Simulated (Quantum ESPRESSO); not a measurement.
# W(100), stepped through the number of layers, part 5 of 7

Aim: how the results for W(100) change with the number of layers.

Quantum ESPRESSO 7.5; plane-wave DFT, PBE, GBRV ultrasoft pseudopotentials.

So far. Step 5 (Self-consistent run, 4 layers): Inside the slab this potential holds the local part of the pseudopotentials, which can be repulsive at the nuclei; only its value in the vacuum has a meaning of its own. Step 6 (Relaxing the ions, 5 layers): The relaxation lowers the energy by 59 meV an atom. On the free atoms the largest force ends at 0.009 eV/Å.

## (7) Self-consistent run, 5 layers

The input, m1.esm.in:

```
&control
  prefix = 'm1.esm'
  outdir = './out'
  pseudo_dir = './pseudo'
  calculation = 'scf'
  tprnfor = .true.
/
&system
  ibrav = 0
  nat = 5
  ntyp = 1
  ecutwfc = 40
  ecutrho = 200
  occupations = 'smearing'
  smearing = 'mv'
  degauss = 0.02
  assume_isolated = 'esm'
  esm_bc = 'bc1'
/
&electrons
  conv_thr = 1e-08
  mixing_beta = 0.25
  electron_maxstep = 160
  mixing_mode = 'local-TF'
  mixing_ndim = 12
/
ATOMIC_SPECIES
  W   183.8400  w_pbe_v1.2.uspp.F.UPF
CELL_PARAMETERS angstrom
  3.18214897600000 0.00000000000000 0.00000000000000
  0.00000000000000 3.18214897600000 0.00000000000000
  0.00000000000000 0.00000000000000 22.47644466592405
ATOMIC_POSITIONS crystal
  W   0.000000000000 0.000000000000 -0.135179401500
  W   0.500000000000 0.500000000000 -0.071921921900
  W   0.000000000000 0.000000000000 0.000000000000
  W   0.500000000000 0.500000000000 0.071921921900
  W   0.000000000000 0.000000000000 0.135179401500
K_POINTS automatic
  10 10 1 0 0 0
```

Command:

```
$ OMP_NUM_THREADS=1 mpirun -n 4 pw.x -nk 4 -in m1.esm.in > m1.esm.out
```

The log of the run:

```text
[banner, memory and clock lines left out]
Program PWSCF v.7.5 starts
[...]
Message from routine setup:
[...]
number of electrons       =        70.00
     number of Kohn-Sham states=           42
     kinetic-energy cutoff     =      40.0000  Ry
     charge density cutoff     =     200.0000  Ry
[...]
number of k points=    21  Marzari-Vanderbilt smearing, width (Ry)=  0.0200
[...]
Dense  grid:    73439 G-vectors     FFT dimensions: (  27,  27, 192)
[...]
negative rho (up, down):  3.213E-01 0.000E+00
     Starting wfcs are   65 randomized atomic wfcs
[...]
negative rho (up, down):  3.208E-01 0.000E+00
[...]
estimated scf accuracy    <       1.19775452 Ry
[...]
negative rho (up, down):  3.264E-01 0.000E+00
[...]
estimated scf accuracy    <       0.87685241 Ry
[...]
negative rho (up, down):  3.264E-01 0.000E+00
[...]
estimated scf accuracy    <       0.08169621 Ry
[...]
negative rho (up, down):  3.267E-01 0.000E+00
[...]
estimated scf accuracy    <       0.07759498 Ry
[...]
negative rho (up, down):  3.274E-01 0.000E+00
[...]
estimated scf accuracy    <       0.07503364 Ry
[...]
negative rho (up, down):  3.284E-01 0.000E+00
[...]
estimated scf accuracy    <       0.04925365 Ry
[...]
negative rho (up, down):  3.288E-01 0.000E+00
[...]
estimated scf accuracy    <       0.07176520 Ry
[...]
negative rho (up, down):  3.284E-01 0.000E+00
[...]
estimated scf accuracy    <       0.06630163 Ry
[...]
negative rho (up, down):  3.311E-01 0.000E+00
[...]
estimated scf accuracy    <       0.06738838 Ry
[...]
negative rho (up, down):  3.316E-01 0.000E+00
[...]
estimated scf accuracy    <       0.03090474 Ry
[...]
negative rho (up, down):  3.272E-01 0.000E+00
[...]
estimated scf accuracy    <       0.01748570 Ry
[...]
negative rho (up, down):  3.281E-01 0.000E+00
[...]
estimated scf accuracy    <       0.01014053 Ry
[...]
negative rho (up, down):  3.302E-01 0.000E+00
[...]
estimated scf accuracy    <       0.00466561 Ry
[...]
negative rho (up, down):  3.303E-01 0.000E+00
[...]
estimated scf accuracy    <       0.00175571 Ry
[...]
negative rho (up, down):  3.312E-01 0.000E+00
[...]
estimated scf accuracy    <       0.00062922 Ry
[...]
negative rho (up, down):  3.314E-01 0.000E+00
[...]
estimated scf accuracy    <       0.00070495 Ry
[...]
negative rho (up, down):  3.314E-01 0.000E+00
[...]
estimated scf accuracy    <       0.00047862 Ry
[...]
negative rho (up, down):  3.313E-01 0.000E+00
[...]
estimated scf accuracy    <       0.00016475 Ry
[...]
negative rho (up, down):  3.312E-01 0.000E+00
[...]
estimated scf accuracy    <       0.00003945 Ry
[...]
negative rho (up, down):  3.313E-01 0.000E+00
[...]
estimated scf accuracy    <       0.00000494 Ry
[...]
negative rho (up, down):  3.313E-01 0.000E+00
[...]
estimated scf accuracy    <       0.00000373 Ry
[...]
negative rho (up, down):  3.313E-01 0.000E+00
[...]
estimated scf accuracy    <       0.00000134 Ry
[...]
negative rho (up, down):  3.313E-01 0.000E+00
[...]
estimated scf accuracy    <       0.00000152 Ry
[...]
negative rho (up, down):  3.312E-01 0.000E+00
[...]
estimated scf accuracy    <       0.00000311 Ry
[...]
negative rho (up, down):  3.311E-01 0.000E+00
[...]
estimated scf accuracy    <       0.00000269 Ry
[...]
negative rho (up, down):  3.312E-01 0.000E+00
[...]
estimated scf accuracy    <       0.00000213 Ry
[...]
negative rho (up, down):  3.312E-01 0.000E+00
[...]
estimated scf accuracy    <       0.00000013 Ry
[...]
negative rho (up, down):  3.311E-01 0.000E+00
[...]
estimated scf accuracy    <       0.00000041 Ry
[...]
negative rho (up, down):  3.312E-01 0.000E+00
[...]
estimated scf accuracy    <       0.00000009 Ry
[...]
negative rho (up, down):  3.311E-01 0.000E+00
[...]
estimated scf accuracy    <       0.00000045 Ry
[...]
negative rho (up, down):  3.311E-01 0.000E+00
[...]
estimated scf accuracy    <       0.00000004 Ry
[...]
negative rho (up, down):  3.311E-01 0.000E+00
[...]
estimated scf accuracy    <       0.00000002 Ry
[...]
negative rho (up, down):  3.311E-01 0.000E+00
[...]
estimated scf accuracy    <       0.00000001 Ry
[...]
negative rho (up, down):  3.311E-01 0.000E+00
[...]
the Fermi energy is    -4.1489 ev
!    total energy              =    -795.30802148 Ry
     estimated scf accuracy    <          4.3E-09 Ry
     smearing contrib. (-TS)   =      -0.00000985 Ry
     internal energy E=F+TS    =    -795.30801163 Ry
[...]
one-electron contribution =    8145.99488855 Ry
     hartree contribution      =   -4098.96715081 Ry
     xc contribution           =    -205.88954437 Ry
     ewald contribution        =   -4636.44620500 Ry
     convergence has been achieved in  34 iterations
     negative rho (up, down):  3.311E-01 0.000E+00
[...]
Total force =     0.000572     Total SCF correction =     0.000486
[...]
```

It took 4.2 min on 4 MPI ranks of Arm Neoverse N1, shared host; peak memory 0.88 GiB; 17 min of CPU time.

Numbers from this step:

| Property | Result |
| --- | --- |
| Fermi energy | -4.149 eV |
| vacuum line at the lower end of the cell, over the Fermi level | 4.149 eV |
| vacuum line at the upper end of the cell, over the Fermi level | 4.149 eV |

Inside the slab this potential holds the local part of the pseudopotentials, which can be repulsive at the nuclei; only its value in the vacuum has a meaning of its own.

## (8) Ground state, 10 layers

System of this step: W(100), 10 layers. The cell holds 10 atoms: 10 W. Its edges and angles: a = 3.182 Å, b = 3.182 Å, c = 30.432 Å, α = 90.0°, β = 90.0°, γ = 90.0°. It derives from W. Vacuum lies along c.

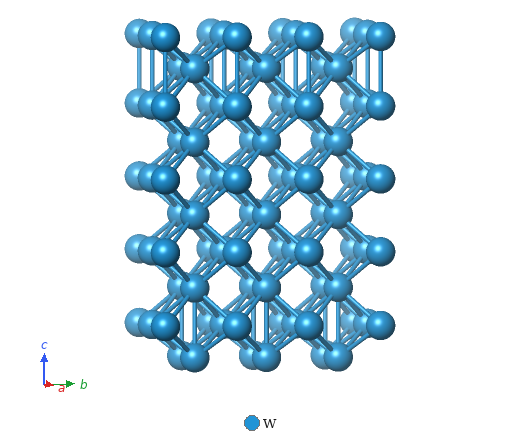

The cell of this step (tungsten blue). 2×3×1 cells are drawn. Some periodic images of atoms are drawn too.

The input, m5.esm.in:

```
&control
  prefix = 'm5.esm'
  outdir = './out'
  pseudo_dir = './pseudo'
  calculation = 'scf'
  tprnfor = .true.
/
&system
  ibrav = 0
  nat = 10
  ntyp = 1
  ecutwfc = 40
  ecutrho = 200
  occupations = 'smearing'
  smearing = 'mv'
  degauss = 0.02
  assume_isolated = 'esm'
  esm_bc = 'bc1'
/
&electrons
  conv_thr = 1e-08
  mixing_beta = 0.25
  electron_maxstep = 160
  mixing_mode = 'local-TF'
  mixing_ndim = 12
/
ATOMIC_SPECIES
  W   183.8400  w_pbe_v1.2.uspp.F.UPF
CELL_PARAMETERS angstrom
  3.18214897600000 0.00000000000000 0.00000000000000
  0.00000000000000 3.18214897600000 0.00000000000000
  0.00000000000000 0.00000000000000 30.43181710592404
ATOMIC_POSITIONS crystal
  W   0.500000000000 0.500000000000 -0.230517476500
  W   0.000000000000 0.000000000000 -0.184122464300
  W   0.500000000000 0.500000000000 -0.130708140300
  W   0.000000000000 0.000000000000 -0.078424884200
  W   0.500000000000 0.500000000000 -0.026141628100
  W   0.000000000000 0.000000000000 0.026141628100
  W   0.500000000000 0.500000000000 0.078424884200
  W   0.000000000000 0.000000000000 0.130708140300
  W   0.500000000000 0.500000000000 0.184122464300
  W   0.000000000000 0.000000000000 0.230517476500
K_POINTS automatic
  10 10 1 0 0 0
```

Command:

```
$ OMP_NUM_THREADS=1 mpirun -n 4 pw.x -nk 4 -in m5.esm.in > m5.esm.out
```

The log of the run:

```text
[banner, memory and clock lines left out]
Program PWSCF v.7.5 starts

          URL

     Message from routine setup:
     using ibrav=0 with symmetry is DISCOURAGED, use correct ibrav instead

     G-vector sticks info

     bravais-lattice index     =            0
     lattice parameter (alat)  =       6.0134  a.u.
     unit-cell volume          =    2079.5315 (a.u.)^3
     number of atoms/cell      =           10
     number of atomic types    =            1
     number of electrons       =       140.00
     number of Kohn-Sham states=           84
     kinetic-energy cutoff     =      40.0000  Ry
     charge density cutoff     =     200.0000  Ry
     scf convergence threshold =      1.0E-08
     mixing beta               =       0.2500
     number of iterations used =           12  local-TF  mixing
     Exchange-correlation= SLA  PW   PBE  PBE
                           (   1   4   3   4   0   0   0)

     Effective Screening Medium Method
     Boundary Conditions: Vacuum-Slab-Vacuum
     total charge in unit cell        =   0.0000
     grid points for fit at edges     =        4

     celldm(1)=   6.013390  celldm(2)=   0.000000  celldm(3)=   0.000000
     celldm(4)=   0.000000  celldm(5)=   0.000000  celldm(6)=   0.000000

     crystal axes: (cart. coord. in units of alat)
               a(1) = (   1.000000   0.000000   0.000000 )
               a(2) = (   0.000000   1.000000   0.000000 )
               a(3) = (   0.000000   0.000000   9.563291 )

     reciprocal axes: (cart. coord. in units 2 pi/alat)
               b(1) = (  1.000000  0.000000  0.000000 )
               b(2) = (  0.000000  1.000000  0.000000 )
               b(3) = (  0.000000  0.000000  0.104567 )

     PseudoPot. # 1 for W  read from file:
     ./pseudo/w_pbe_v1.2.uspp.F.UPF
     Pseudo is Ultrasoft + core correction, Zval = 14.0
     Generated by new atomic code, or converted to UPF format
     Using radial grid of  923 points,  8 beta functions with:
                l(1) =   0
                l(2) =   0
                l(3) =   0
                l(4) =   1
                l(5) =   1
                l(6) =   2
                l(7) =   2
                l(8) =   3
     Q(r) pseudized with  6 coefficients,  rinner =    1.350   1.350   1.350
                                                       1.350   1.350   1.350
                                                       1.350

     atomic species   valence    mass     pseudopotential
     W                14.00   183.84000     W ( 1.00)

     16 Sym. Ops., with inversion, found ( 8 have fractional translation)

   Cartesian axes

     site n.     atom                  positions (alat units)
         1        W      tau(   1) = (   0.5000000   0.5000000  -2.2045057  )
         2        W      tau(   2) = (   0.0000000   0.0000000  -1.7608167  )
[...]
Davidson diagonalization with overlap
     ethr =  1.58E-09,  avg # of iterations =  2.6

     negative rho (up, down):  6.748E-01 0.000E+00

     total energy              =   -1590.99805746 Ry
     estimated scf accuracy    <       0.00000124 Ry

     iteration # 33     ecut=    40.00 Ry     beta= 0.25
     Davidson diagonalization with overlap
     ethr =  8.82E-10,  avg # of iterations =  9.2

     negative rho (up, down):  6.748E-01 0.000E+00

     total energy              =   -1590.99802500 Ry
     estimated scf accuracy    <       0.00000074 Ry

     iteration # 34     ecut=    40.00 Ry     beta= 0.25
     Davidson diagonalization with overlap
     ethr =  5.31E-10,  avg # of iterations =  1.5

     negative rho (up, down):  6.748E-01 0.000E+00

     total energy              =   -1590.99799600 Ry
     estimated scf accuracy    <       0.00000060 Ry

     iteration # 35     ecut=    40.00 Ry     beta= 0.25
     Davidson diagonalization with overlap
     ethr =  4.28E-10,  avg # of iterations =  5.0

     negative rho (up, down):  6.748E-01 0.000E+00

     total energy              =   -1590.99798761 Ry
     estimated scf accuracy    <       0.00000004 Ry

     iteration # 36     ecut=    40.00 Ry     beta= 0.25
     Davidson diagonalization with overlap
     c_bands:  1 eigenvalues not converged
     ethr =  3.20E-11,  avg # of iterations = 16.8

     negative rho (up, down):  6.748E-01 0.000E+00

     total energy              =   -1590.99798994 Ry
     estimated scf accuracy    <       0.00000010 Ry

     iteration # 37     ecut=    40.00 Ry     beta= 0.25
     Davidson diagonalization with overlap
     ethr =  3.20E-11,  avg # of iterations =  2.5

     negative rho (up, down):  6.748E-01 0.000E+00

     total energy              =   -1590.99799312 Ry
     estimated scf accuracy    <       0.00000008 Ry

     iteration # 38     ecut=    40.00 Ry     beta= 0.25
     Davidson diagonalization with overlap
     ethr =  3.20E-11,  avg # of iterations =  1.9

     negative rho (up, down):  6.748E-01 0.000E+00

     total energy              =   -1590.99802243 Ry
     estimated scf accuracy    <       0.00000011 Ry

     iteration # 39     ecut=    40.00 Ry     beta= 0.25
     Davidson diagonalization with overlap
     ethr =  3.20E-11,  avg # of iterations =  7.5

     negative rho (up, down):  6.748E-01 0.000E+00

     total energy              =   -1590.99801623 Ry
     estimated scf accuracy    <       0.00000013 Ry

     iteration # 40     ecut=    40.00 Ry     beta= 0.25
     Davidson diagonalization with overlap
     ethr =  3.20E-11,  avg # of iterations =  6.3

     negative rho (up, down):  6.748E-01 0.000E+00

     total energy              =   -1590.99802232 Ry
     estimated scf accuracy    <       0.00000027 Ry

     iteration # 41     ecut=    40.00 Ry     beta= 0.25
     Davidson diagonalization with overlap
     ethr =  3.20E-11,  avg # of iterations =  1.0

     negative rho (up, down):  6.748E-01 0.000E+00

     total energy              =   -1590.99801670 Ry
     estimated scf accuracy    <       0.00000026 Ry

     iteration # 42     ecut=    40.00 Ry     beta= 0.25
     Davidson diagonalization with overlap
     ethr =  3.20E-11,  avg # of iterations =  6.3

     negative rho (up, down):  6.748E-01 0.000E+00

     total energy              =   -1590.99801976 Ry
     estimated scf accuracy    <       0.00000005 Ry

     iteration # 43     ecut=    40.00 Ry     beta= 0.25
     Davidson diagonalization with overlap
```

Run time: 21 min. Hardware: 4 MPI ranks; peak memory 1.4 GiB.

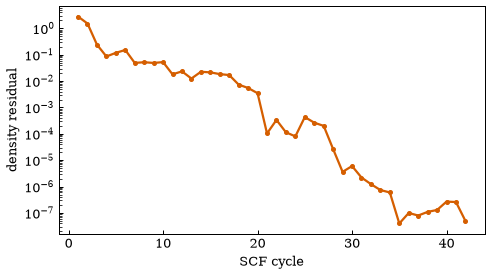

Residual by cycle in this run.

The run was cut off at its time limit.

After 42 cycles the residual stands at 5.0e-8.

(Part 5 of 7 ends here.)

[Logs are printed without paths, hosts, clocks, repeated set-up lines and the standing remarks that a program may print on its own settings, such as how far it seeks lower states.]

[Hosts, paths, dates, database ids (printed as entryN), source tags and the programs' standing remarks are cut or masked in the printed files.]

[Maps of the electrostatic potential energy from the unnamed code leave out the sawtooth potential of an applied field or a dipole correction, so their vacuum need not be flat; planar profiles and work functions include it.]
